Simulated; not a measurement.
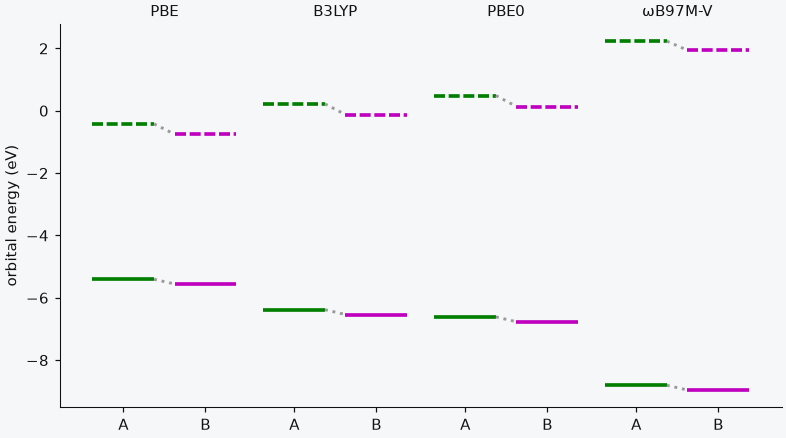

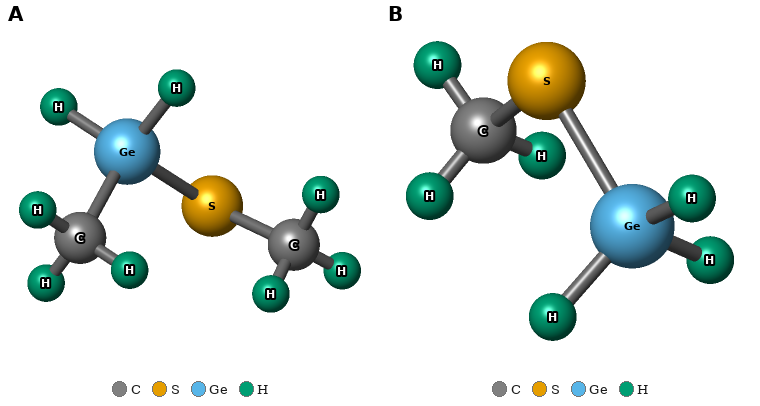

One change: A, C₂H₈GeS (SMILES C[S][GeH2][CH3]), becomes B, CH₆GeS (SMILES C[S][GeH3]). CH₃ on Ge is replaced by H. HOMO (solid) and LUMO (dashed) computed in def2-TZVPP at PBE0-D4/def2-TZVP geometries, both minima by their frequencies, gas phase. Empty levels above zero depend strongly on the basis.

### What does the change do to HOMO and LUMO?

PBE: the HOMO falls by 0.15 eV, the LUMO falls by 0.33 eV, and the separation goes from 4.98 to 4.80 eV. B3LYP: the HOMO falls by 0.15 eV, the LUMO falls by 0.34 eV, and the separation goes from 6.60 to 6.41 eV. PBE0: the HOMO falls by 0.15 eV, the LUMO falls by 0.35 eV, and the separation goes from 7.10 to 6.90 eV. ωB97M-V: the HOMO falls by 0.15 eV, the LUMO falls by 0.29 eV, and the separation goes from 11.04 to 10.90 eV.

### Do the functionals agree on the effect?

They agree on the direction for both levels; the HOMO shift lies between −0.15 and −0.15 eV and the LUMO shift between −0.35 and −0.29 eV, while the separations themselves differ by up to 6.1 eV between functionals.

Note: one conformer of each flexible molecule.
